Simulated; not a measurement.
**2H-LaBr2 monolayer in a perpendicular field**

What dipole does a perpendicular field induce in the 2H-LaBr2 monolayer, and does the gap follow? A positive field points along +c.

Main program and level: unnamed code; plane-wave DFT, PBE-D3(BJ), built-in PAW.

### 1. The structure

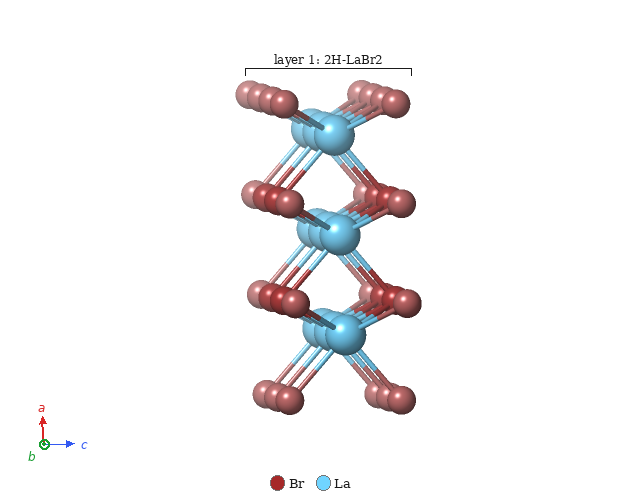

The cell as given, from the side, with the c axis across the page (bromine red, lanthanum blue). 2×2×1 cells are drawn. Some periodic images of atoms are drawn too.

The cell holds 3 atoms: 2 Br and 1 La. Cell: a = 4.191 Å, b = 4.191 Å, c = 39.247 Å, α = 90.0°, β = 90.0°, γ = 120.0°. Vacuum lies along c.

### 2. Relaxation

The starting cell is a guess, so the in-plane lattice and the atoms are relaxed first, with the slab cut off from its images along the normal.

input.yaml

```yaml
crystal:
  lattice:
    - [4.191132, 0.0, 0.0]
    - [-2.095566, 3.6296267826, 0.0]
    - [0.0, 0.0, 39.2466065332]
  atoms:
    - { symbol: Br, position: [0.3333333333, 0.6666666667, 0.4471724195] }
    - { symbol: La, position: [0.0, 0.0, 0.5], spin: 1.0 }
    - { symbol: Br, position: [0.3333333333, 0.6666666667, 0.5528275805] }
  periodic: [true, true, false]
magnetization:
  spin_polarized: true
kpoints:
  mp_grid: { grid: [12, 12, 1] }
hamiltonian:
  xc: pbe
  dispersion: d3bj
scf:
  occupations: { method: fermi_dirac, width: 0.05 }
  convergence: { dr2_threshold: 1.0e-09 }
relax:
  f_tol: 0.004
  max_steps: 90
  cell: {}
output:
  write_potential: true
  write_density: true
  volumetric_format: npy
```

The run is started by

```bash
> dft run input.yaml --threads 2 --pin off --max-ram 3072MiB --backend cpu --events-out ev --progress --plain --runs-dir out
```

Numbers of over 12 decimals in the logs are rounded to 6 here.

Log:

```text
Warning: relax.cell: scf.convergence.dr2_threshold = 1e-9 eV is looser than the 1.49905202669e-10 eV advised for a relaxation that steers and ends on the stress (1e-10 eV for each atom of the cell: 3, times the square of relax.cell.stress_2d_tol = 0.05 N/m over 14.1 Å (the atoms' height at the walk's start and 5 Å past either face), 3.534e-2 GPa, over a crystal's default 0.05). What an SCF threshold leaves in a stress goes as its square root, and in the free energy as the threshold itself, and one threshold admits the most on a small cell: [figures from the program's tests cut] Set scf.convergence.dr2_threshold to 1.49905202669e-10 eV or tighter. [rest of the remark cut]
Engine: dft, aarch64-unknown-linux-gnu
Pseudopotentials: kind: paw
Pseudopotential: Br, paw, valence charge 7, recommended cutoff 420 eV (normal), Br.paw
Pseudopotential: La, paw, valence charge 11, recommended cutoff 420 eV (normal), La.paw
Functional definition: PBE
  parameter kappa = 0.804
  parameter beta = 0.066725
  exchange = pbe_x(kappa = kappa, mu = beta*pi^2/3)
  correlation = pbe_c(beta = beta)
Crystal: 3 atoms, lattice volume = 597.029 Å³
Basis set: ecut = 420 eV, 11489 PW (Γ), exchange–correlation on 60×60×540 points (8 copies of the dense FFT grid, shifted against one another)
Bands: 17, of which v1, the nominal top of the filled ones, is band 13 counted from 1 (12 counted from 0)
Symmetry: 12 space group operations
Space group: P-6m2 (ITA 187), of the structure as read, at distance tolerance 8.4e-5 Å
Magnetic group: BNS 187.209 (UNI 1439), of the structure as read, at distance tolerance 8.4e-5 Å
k-points: 19 of 144 (time reversal used)
Non-local potential: Br, projectors of the file, l = 0: 2, l = 1: 2, l = 2: 2
Non-local potential: La, projectors of the file, l = 0: 3, l = 1: 2, l = 2: 2, l = 3: 3
PAW form: soft (Blöchl's): semilocal exchange-correlation on the pseudo side does not see the compensation charge
PAW one-centre angular grid: Br, 110 points (default); XC on 64 Gauss nodes
PAW one-centre angular grid: La, 590 points (default); XC on 64 Gauss nodes
Initial density: superposition of atomic densities (neutral atoms: chi_scale 0, normalization atom)
Starting moments: Σ|m| = 1 μB on 1 of 3 sites
Initial wavefunctions: pseudopotential atomic-orbital guess
Functional: x = pbe(κ = 0.804, μ = 0.219515), c = pbe(β = 0.066725)
iter 1 solved again at ethr=2.38e-3 eV; its pass at ethr=3.10e-3 eV (dr2=5.94e-1 eV) is discarded
SCF iter   1: F=—  HF=-11822.247385 eV  |F-HF|=—  |Δ(HF+E_count)|=         —  Δρ=4.87e-3 (↑4.87e-3 ↓3.78e-3)  dr2=5.95e-1  dr2_m=3.26e-2  M=0.877 μB ∫|m|=0.891 μB  β_m=0.30  ethr=2.38e-3  ⟨swp⟩=1.0  Hψ=5223  notcnv=0
Mixer restart at iter 1: flushing history
preconditioner: auto → LDOS  [metal: Δε(μ)=0.047 eV  Ē_g=5.060 eV  σ=0.050 eV  W_gap=0.22  n_scr=20 (ndim 8)  ℏωp=5.5 eV  f_vac=0.786  D(μ)=1.63/eV (n_scr^D=8)]
spin=Collinear: LDOS preconditioning applied to the charge; magnetization (m = ρ↑ − ρ↓) channel mixes plain (no charge-response kernel on spin).
SCF iter   2: F=—  HF=-11822.202645 eV  |F-HF|=—  |Δ(HF+E_count)|=   4.47e-2  Δρ=3.11e-3 (↑3.11e-3 ↓2.43e-3)  dr2=1.57e-1  dr2_m=1.73e-2  M=0.958 μB ∫|m|=0.972 μB  β_m=0.45  ethr=2.38e-3  ⟨swp⟩=3.8  Hψ=1236  notcnv=0
SCF iter   3: F=—  HF=-11822.276850 eV  |F-HF|=—  |Δ(HF+E_count)|=         —  Δρ=1.24e-3 (↑1.24e-3 ↓9.64e-4)  dr2=1.44e-2  dr2_m=3.17e-3  M=0.998 μB ∫|m|=1.014 μB  β_m=0.45  ethr=6.28e-4  ⟨swp⟩=5.7  Hψ=1808  notcnv=0
SCF iter   4: F=—  HF=-11822.292708 eV  |F-HF|=—  |Δ(HF+E_count)|=   1.59e-2  Δρ=6.90e-4 (↑6.90e-4 ↓4.82e-4)  dr2=3.57e-3  dr2_m=9.46e-4  M=0.999 μB ∫|m|=1.015 μB  β_m=0.70  ethr=5.76e-5  ⟨swp⟩=3.4  Hψ=1559  notcnv=0
SCF iter   5: F=—  HF=-11822.299262 eV  |F-HF|=—  |Δ(HF+E_count)|=   6.55e-3  Δρ=1.35e-4 (↑1.35e-4 ↓1.34e-4)  dr2=1.65e-3  dr2_m=1.28e-5  M=0.999 μB ∫|m|=1.014 μB  β_m=0.58  ethr=1.43e-5  ⟨swp⟩=2.9  Hψ=1544  notcnv=0
SCF iter   6: F=—  HF=-11822.298955 eV  |F-HF|=—  |Δ(HF+E_count)|=   3.08e-4  Δρ=5.62e-5 (↑5.62e-5 ↓5.27e-5)  dr2=8.40e-5  dr2_m=2.10e-6  M=0.999 μB ∫|m|=1.013 μB  β_m=0.76  ethr=6.59e-6  ⟨swp⟩=2.3  Hψ=971  notcnv=0
SCF iter   7: F=—  HF=-11822.298791 eV  |F-HF|=—  |Δ(HF+E_count)|=   1.64e-4  Δρ=1.64e-5 (↑1.64e-5 ↓1.31e-5)  dr2=4.47e-6  dr2_m=4.45e-7  M=1.000 μB ∫|m|=1.013 μB  β_m=0.72  ethr=3.36e-7  ⟨swp⟩=3.2  Hψ=1374  notcnv=0
SCF iter   8: F=—  HF=-11822.298789 eV  |F-HF|=—  |Δ(HF+E_count)|=   1.72e-6  Δρ=4.96e-6 (↑4.96e-6 ↓3.54e-6)  dr2=4.39e-7  dr2_m=5.80e-8  M=1.000 μB ∫|m|=1.013 μB  β_m=0.83  ethr=1.79e-8  ⟨swp⟩=3.1  Hψ=1352  notcnv=0
SCF iter   9: F=—  HF=-11822.298789 eV  |F-HF|=—  |Δ(HF+E_count)|=   4.36e-8  Δρ=6.42e-7 (↑6.42e-7 ↓6.39e-7)  dr2=3.50e-9  dr2_m=1.59e-9  M=1.000 μB ∫|m|=1.013 μB  β_m=0.87  ethr=1.76e-9  ⟨swp⟩=3.5  Hψ=1390  notcnv=0
SCF iter  10: F=-11822.298789 eV  HF=-11822.298789 eV  |F-HF|=7.35e-10  |Δ(HF+E_count)|=   1.64e-8  Δρ=1.59e-7 (↑1.59e-7 ↓1.39e-7)  dr2=2.59e-10  dr2_m=6.39e-11  M=1.000 μB ∫|m|=1.013 μB  ethr=4.00e-12  ⟨swp⟩=9.1  Hψ=5819  notcnv=0
SCF 1 converged in 10 iterations: F = -11822.298789 eV  dr2 = 2.59e-10
  greatest PAW one-centre occupation: 0.971 electrons in one spin orbital (limit 2), on the La atom at site 1 (counted from 0), in its partial waves of l = 0
relax step   1: F+E_penalty+E_count = -11822.29878923 eV  Δ(F+E_penalty+E_count) = +0.000e0 eV  max|allowed force component| = 8.322e-1 eV/Å  Δτ_max = 0.0000 Å  P = -2.375 N/m  Ω = 597.029 Å³  fix = [c, alpha, beta]  reactions: c -0.000 N/m  (10 SCF iters, accepted)
Crystal: 3 atoms, lattice volume = 590.351 Å³
Basis set: ecut = 420 eV, 11369 PW (Γ), exchange–correlation on 60×60×540 points (8 copies of the dense FFT grid, shifted against one another)
Initial density: handed on by an earlier stage of this run
Starting moments: Σ|m| = 1 μB on 1 of 3 sites; this step starts from the density that it was given
Initial wavefunctions: those handed on with the density
iter 1 solved again at ethr=1.08e-3 eV; its pass at ethr=3.10e-3 eV (dr2=2.71e-1 eV) is discarded
SCF iter   1: F=—  HF=-11822.525030 eV  |F-HF|=—  |Δ(HF+E_count)|=         —  Δρ=1.73e-3 (↑1.73e-3 ↓1.51e-3)  dr2=2.62e-1  dr2_m=6.33e-4  M=1.000 μB ∫|m|=1.018 μB  β_m=0.30  ethr=1.08e-3  ⟨swp⟩=2.0  Hψ=6907  notcnv=0
preconditioner: auto → Resta (q_TF=auto, 1.611 Å⁻¹)  ε∞=2.3  [insulator: Δε(μ)=0.733 eV  Ē_g=4.900 eV  σ=0.050 eV  W_gap=1.00  n_scr=20 (ndim 8)  ℏωp=5.5 eV  f_vac=0.802  D(μ)=0.01/eV (n_scr^D=0)  ε∞_Penn≈2.3  vacuum switching on, ρ_ref=1.7e-3 e/Å³]
[...]
SCF iter   4: F=—  HF=-11822.482714 eV  |F-HF|=—  |Δ(HF+E_count)|=   9.87e-6  Δρ=2.36e-5 (↑2.36e-5 ↓1.76e-5)  dr2=7.54e-6  dr2_m=9.78e-7  M=1.000 μB ∫|m|=1.016 μB  β_m=0.56  ethr=1.30e-7  ⟨swp⟩=2.7  Hψ=1133  notcnv=0
SCF iter   5: F=—  HF=-11822.482716 eV  |F-HF|=—  |Δ(HF+E_count)|=   2.07e-6  Δρ=5.34e-6 (↑5.34e-6 ↓3.70e-6)  dr2=4.30e-7  dr2_m=5.02e-8  M=1.000 μB ∫|m|=1.016 μB  β_m=0.72  ethr=3.02e-8  ⟨swp⟩=3.1  Hψ=1379  notcnv=0
SCF iter   6: F=—  HF=-11822.482716 eV  |F-HF|=—  |Δ(HF+E_count)|=   8.99e-8  Δρ=6.21e-7 (↑6.21e-7 ↓6.04e-7)  dr2=1.34e-8  dr2_m=5.21e-10  M=1.000 μB ∫|m|=1.016 μB  β_m=0.80  ethr=1.72e-9  ⟨swp⟩=3.1  Hψ=1314  notcnv=0
SCF iter   7: F=—  HF=-11822.482716 eV  |F-HF|=—  |Δ(HF+E_count)|=  3.86e-10  Δρ=1.52e-7 (↑1.52e-7 ↓1.23e-7)  dr2=6.71e-10  dr2_m=1.41e-11  M=1.000 μB ∫|m|=1.016 μB  β_m=0.81  ethr=5.35e-11  ⟨swp⟩=3.5  Hψ=1415  notcnv=0
SCF iter   8: F=-11822.482716 eV  HF=-11822.482716 eV  |F-HF|=5.46e-12  |Δ(HF+E_count)|=  7.28e-12  Δρ=3.56e-8 (↑3.56e-8 ↓2.79e-8)  dr2=3.14e-11  dr2_m=1.17e-12  M=1.000 μB ∫|m|=1.016 μB  ethr=2.69e-12  ⟨swp⟩=8.9  Hψ=5290  notcnv=0
SCF 3 converged in 8 iterations: F = -11822.482716 eV  dr2 = 3.14e-11
relax step   3: F+E_penalty+E_count = -11822.48271575 eV  Δ(F+E_penalty+E_count) = -1.150e-2 eV  max|allowed force component| = 9.119e-3 eV/Å  Δτ_max = 0.0283 Å  P = -0.466 N/m  Ω = 580.425 Å³  energy of the carried Pulay correction = +1.309e-4 eV  fix = [c, alpha, beta]  reactions: c -0.000 N/m  (8 SCF iters, accepted)
[...]
relax step   4: F+E_penalty+E_count = -11822.48818827 eV  Δ(F+E_penalty+E_count) = -5.473e-3 eV  max|allowed force component| = 6.435e-3 eV/Å  Δτ_max = 0.0228 Å  P = +0.039 N/m  Ω = 565.949 Å³  energy of the carried Pulay correction = +2.480e-4 eV  fix = [c, alpha, beta]  reactions: c +0.000 N/m  (7 SCF iters, accepted)
[...]
relax step   5: F+E_penalty+E_count = -11822.48820522 eV  Δ(F+E_penalty+E_count) = -1.695e-5 eV  max|allowed force component| = 4.402e-4 eV/Å  Δτ_max = 0.0001 Å  P = -0.002 N/m  Ω = 566.699 Å³  energy of the carried Pulay correction = +2.419e-4 eV  fix = [c, alpha, beta]  reactions: c -0.000 N/m  (6 SCF iters, accepted)
Initial wavefunctions: pseudopotential atomic-orbital guess (no wavefunctions were taken with the density)
iter 1 solved again at ethr=4.38e-8 eV; its pass at ethr=3.10e-3 eV (dr2=1.10e-5 eV) is discarded
SCF iter   1: F=—  HF=-11822.487896 eV  |F-HF|=—  |Δ(HF+E_count)|=         —  Δρ=5.25e-6 (↑4.99e-6 ↓5.25e-6)  dr2=8.12e-8  dr2_m=2.13e-9  M=1.000 μB ∫|m|=1.016 μB  β_m=0.65  ethr=4.38e-8  ⟨swp⟩=8.8  Hψ=9085  notcnv=0
preconditioner: auto → Resta (q_TF=auto, 1.622 Å⁻¹)  ε∞=2.1  [insulator: Δε(μ)=0.573 eV  Ē_g=5.283 eV  σ=0.050 eV  W_gap=0.99  n_scr=20 (ndim 8)  ℏωp=5.6 eV  f_vac=0.798  D(μ)=0.01/eV (n_scr^D=0)  ε∞_Penn≈2.1  vacuum switching on, ρ_ref=2.0e-3 e/Å³]
spin=Collinear: Resta preconditioning applied to the charge; magnetization (m = ρ↑ − ρ↓) channel mixes plain (no charge-response kernel on spin).
SCF iter   2: F=—  HF=-11822.487916 eV  |F-HF|=—  |Δ(HF+E_count)|=   2.00e-5  Δρ=2.01e-6 (↑1.90e-6 ↓2.01e-6)  dr2=1.19e-8  dr2_m=3.26e-10  M=1.000 μB ∫|m|=1.016 μB  β_m=0.65  ethr=3.25e-10  ⟨swp⟩=3.6  Hψ=1632  notcnv=0
SCF iter   3: F=—  HF=-11822.487916 eV  |F-HF|=—  |Δ(HF+E_count)|=   6.46e-8  Δρ=2.00e-7 (↑2.00e-7 ↓1.59e-7)  dr2=1.30e-9  dr2_m=1.53e-11  M=1.000 μB ∫|m|=1.016 μB  β_m=0.59  ethr=4.78e-11  ⟨swp⟩=3.3  Hψ=1384  notcnv=0
SCF iter   4: F=-11822.487916 eV  HF=-11822.487916 eV  |F-HF|=6.18e-11  |Δ(HF+E_count)|=  1.09e-10  Δρ=8.40e-8 (↑8.40e-8 ↓7.24e-8)  dr2=8.02e-11  dr2_m=2.32e-12  M=1.000 μB ∫|m|=1.016 μB  ethr=4.00e-12  ⟨swp⟩=8.5  Hψ=5009  notcnv=0
SCF 6 converged in 4 iterations: F = -11822.487916 eV  dr2 = 8.02e-11
relax step   6: F+E_penalty+E_count = -11822.48791598 eV  Δ(F+E_penalty+E_count) = +2.892e-4 eV  max|allowed force component| = 4.246e-4 eV/Å  Δτ_max = 0.0000 Å  P = -0.000 N/m  Ω = 566.699 Å³  fix = [c, alpha, beta]  reactions: c -0.000 N/m  stress off target by 8.37e-6 N/m on what of the cell is left free  SCF on the basis re-selected at this cell (its energy is not comparable with the rows above)  (4 SCF iters)
basis re-selected at this cell: Δ(F+E_penalty+E_count) = +2.892e-4 eV, ΔP = +0.002 N/m vs the last step (what re-selecting the basis moved, of the pressure what is left beyond the Pulay correction that the steps carried, after the strain that the cell walked since its last selection, with what the two solves' SCF thresholds leave and, on support functions, any second-order correction that the steps lacked; it is no m [...]
WARN: The output density's exchange-correlation potential varies sharply where the density is thin. Do not read a vacuum level from v_tot or v_xc, or from such a field of the output density. On a cell that repeats whose density bears no net charge and no dipole along the vacuum's axis use v_es (v_loc + v_h of the components); under efield.dipole_correction with no amplitude use v_es + v_field, which holds any externa [...]
SCF converged after 4 iterations
Magnetization: 0.9995 μB (12.9998 up, 12.0002 down)
Absolute magnetization: 1.0158 μB (∫|ρ↑−ρ↓|, with the PAW one-centre terms)
Spin contamination: 0.0023 ħ² per cell (⟨S²⟩ above its minimum at these occupations)
Per-site moments (μB) at R_I (Å): [(0.016128, 1.257171), (0.355512, 1.257171), (0.016128, 1.257171)]
Free energy (F): -11822.487916 eV
Harris-Foulkes:  -11822.487916 eV  (|F-HF|=6.18e-11)
Internal energy: -11822.487729 eV  (E = F + TS)
E sigma→0 (E₀):  -11822.487823 eV
Entropy (-TS):   -0.000187 eV (-0.062 meV/atom)
Fermi energy:    -3.893695 eV
--- Per-component energies (eV) ---
  E_band       = -390.421612
  E_kinetic    = 458.816079
  E_local      = -32209.204499  (includes V_loc(G=0)·N_el)
  E_nonlocal   = 237.151147
  E_hartree    = 15782.655064
  E_xc         = -668.350018
  E_vxc        = -354.703599  (∫ρ·V_xc dr)
  E_paw        = -9910.562768  (= ΣΔE_a)
  E_vpaw       = -87.790553  (= ΣTr[D̂ρ^β])
  E_aug_tail   = -0.000000  (compensation charges beyond the density's cutoff)
  E_ewald      = 14487.612707
  E_disp       = -0.605440  (pairwise vdW)
  E_smearing   = -0.000187  (= −TS)
  E_closure    = 0.000000  (closes the sum)
  Σ components = -11822.487916   (vs F -11822.487916, Δ=0.00e0)
--- Forces (eV/Å), atoms counted from 1 ---
  atom   1  Br     0.00000000    -0.00000000     0.00042463
  atom   2  La     0.00000000    -0.00000000     0.00000000
  atom   3  Br     0.00000000    -0.00000000    -0.00042463
  max |Σ_I F_I| component: 3.33e-16 eV/Å
--- 2D stress c σ (N/m, compression-positive) ---
       -0.000008       0.000000       0.000000
        0.000000      -0.000008       0.000000
        0.000000       0.000000      -0.000000
  P = ½ c Tr σ = -0.0000 N/m
--- Band table (eV; the first three rows and the last of 38) ---
  k-point 0 ↑: bands = [... 9 lower, -8.0480, -7.9553, -7.9553, -4.2971, -3.2543, -2.9348, -2.9348, -2.7764]
  k-point 1 ↑: bands = [... 9 lower, -8.0463, -7.9955, -7.8613, -4.2986, -3.1963, -2.9633, -2.9602, -2.8094]
  k-point 2 ↑: bands = [... 9 lower, -8.1009, -8.0110, -7.8453, -4.3789, -3.1187, -3.0082, -2.9341, -2.8660]
  k-point 18 ↓: bands = [... 9 lower, -8.5529, -8.2574, -8.2151, -3.0697, -2.9305, -2.8446, -2.8115, -2.6842]
  the weakly bound empty levels are not read free of the cell's end (no_gap_told)
--- Relaxed structure (5 steps of the walk, 5 accepted, 1 SCFs on fresh bases) ---
  F+E_penalty+E_count = -11822.48791598 eV   max|allowed force component| = 4.246e-4 eV/Å   (the final SCF, on the basis selected at the relaxed cell)
  cell:  # Å, volume = 566.6987 Å³
    - [4.083285, -5.986685887298263e-18, 0]
    - [-2.041643, 3.536229, 0]
    - [0, 0, 39.2466065332]
  atoms:
    - { symbol: Br, position: [0.333333, 0.666667, 0.450786] }
    - { symbol: La, position: [0, -2.878355989888597e-17, 0.500000] }
    - { symbol: Br, position: [0.333333, 0.666667, 0.549214] }
```

Wall time 2.5 min (2 threads of Arm Neoverse V1, shared host); peak memory 0.91 GiB.

The steps of the relaxation:

```
step  energy less that of the first step (eV)  largest force component (eV/Å)  volume (Å³)
   1                                   0.0000                          0.8322       597.03
   2                                  -0.1724                          0.0807       590.35
   3                                  -0.1839                          0.0091       580.42
   4                                  -0.1894                          0.0064       565.95
   5                                  -0.1894                          0.0004       566.70
  6*                                  -0.1891                          0.0004       566.70
```

Relaxation steps marked * repeat the geometry before them on a plane-wave basis chosen anew for their cell, so energy and pressure can jump there.

Forces are held to the 12 operations that the run works with; a distortion that breaks them can't arise in this run.

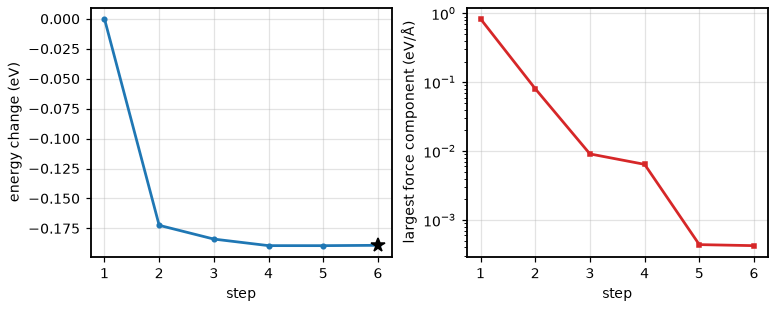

Energy and largest force along the relaxation. Stars mark steps on a basis chosen anew.

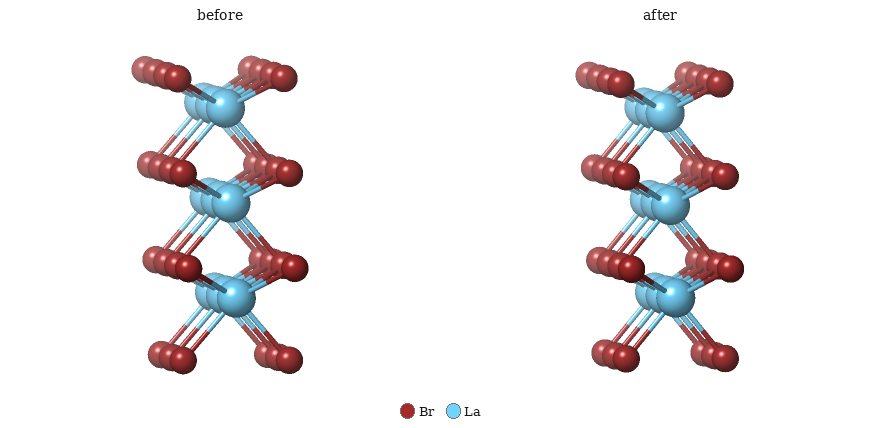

Before and after, at one scale.

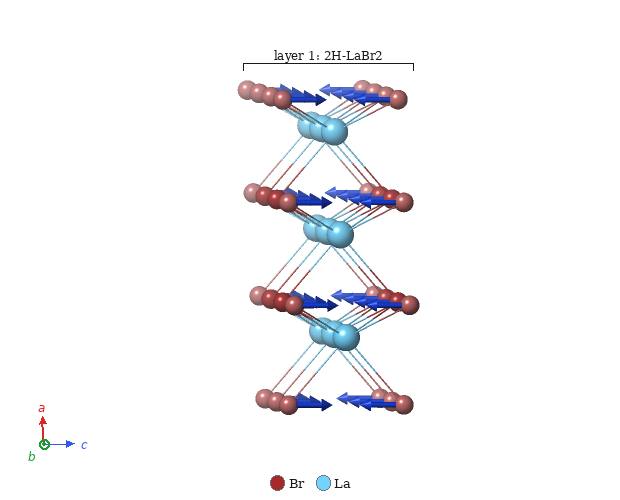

Displacements in the relaxation, exaggerated, measured against the changing cell; the longest in the cell stands for 0.14 Å. 2×2×1 cells are drawn. Some periodic images of atoms are drawn too.

```csv
cell as run,before,after,change
a (Å),4.191,4.083,-2.6 %
b (Å),4.191,4.083,-2.6 %
```

The atoms that moved most (Å, along periodic axes as changes of fractional coordinates times the final cell, across vacuum about the mean position):

| atom | dx | dy | dz | length |
| --- | --- | --- | --- | --- |
| Br1 | 0.000 | 0.000 | 0.142 | 0.142 |
| Br3 | 0.000 | 0.000 | -0.142 | 0.142 |

Final coordinates:

```xyz
3
Lattice="4.0833 0.0000 0.0000 -2.0416 3.5362 0.0000 0.0000 0.0000 39.2466" Properties=species:S:1:pos:R:3
Br    0.0000    2.3575   17.6918
La    0.0000    0.0000   19.6233
Br    0.0000    2.3575   21.5548
```

This step gave:

* energy at zero smearing: -11822.4878 eV
* total moment: 0.9995 μB
* site moments: 0.01613, 0.3555, 0.01613 μB

Site moment by atom:

| atom | site moment (μB) |
| --- | --- |
| Br1 | 0.016 |
| La2 | 0.356 |
| Br3 | 0.016 |

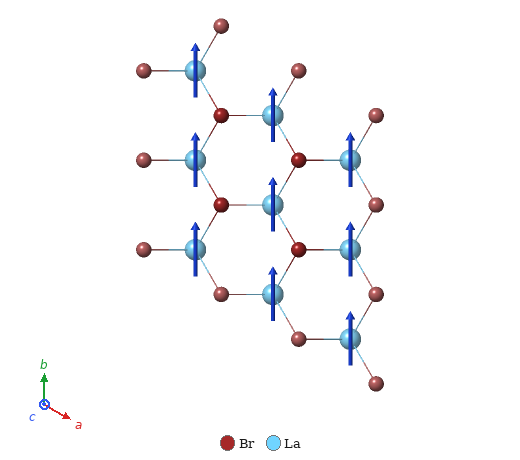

Site moment as arrows, the longest 0.356 μB. Up and down stand for the sign. Arrows give size and sign along the axis of quantisation, drawn up and down the page. 2×2×1 cells are drawn. Some periodic images of atoms are drawn too.

The lattice constant a goes from 4.191 to 4.083 Å.

(Part 1 of 3 ends here.)

[Logs are printed without paths, hosts, clocks, repeated set-up lines and the standing remarks that a program may print on its own settings, such as how far it seeks lower states.]

[Hosts, paths, dates, database ids (printed as entryN), source tags and the programs' standing remarks are cut or masked in the printed files.]

[Maps of the electrostatic potential energy from the program leave out the sawtooth potential of an applied field or a dipole correction, so their vacuum need not be flat; planar profiles and work functions include it.]
